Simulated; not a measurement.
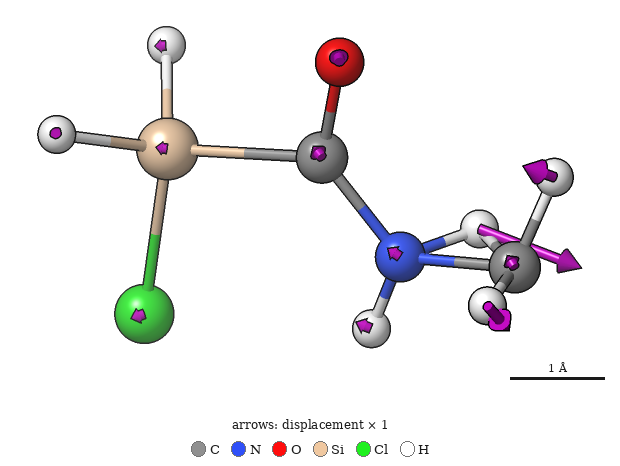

This is a relaxation of C2H6ClNOSi. The starting structure is drawn; purple arrows show the displacements, at their true length. The two geometries are superimposed by the best rigid fit.

The picture is a ball-and-stick view, seen at a tilt.

The run was meant to prepare an end point of a later path (hydrogen shift) calculation, from a guessed geometry; whether the relaxed structure still is that end point isn't judged here.

Level of theory: RKS PBE0-D4/def2-SVP. Set-up: no spin polarisation; force threshold 0.02 eV/Å; at most 50 steps.

Question: Describe the change and its energy.

Answer: The largest move after the best rigid fit is that of an H atom, 1.26 Å. By element the largest moves are H 1.26 Å, O 0.23 Å, C 0.20 Å, N 0.18 Å, Cl 0.16 Å, Si 0.14 Å. Some distances before and after: H–N 1.040 → 2.110 Å, C–H 1.372 → 1.102 Å, C–H 1.165 → 1.102 Å, Cl–Si 2.041 → 2.088 Å. Bonds break: H–N (1.04 → 2.11 Å). Among the angles between lasting bonds that change: N–C–H 43.5° → 111.5°, H–C–H 149.3° → 108.6°, H–C–H 89.5° → 108.8°. The energy falls by 127.7 kcal/mol in 16 accepted moves (17 points after the start). Largest force component: 5.2 eV/Å at the start, 0.017 eV/Å at the end. The line search rejected the trial step at point 10 of the run, counted from 0.

Run time: the PBE0-D4/def2-SVP relaxation behind this (12 atoms in its input) took 65 s on 2 threads of Intel Xeon at 2.6 GHz (Ice Lake), with a peak memory of 0.33 GiB. The command was `dft run input.yaml --threads 2 --pin off --max-ram 3072MiB --backend cpu --events-out ev --progress --plain --runs-dir out`. The host was shared, and the program was a development build.
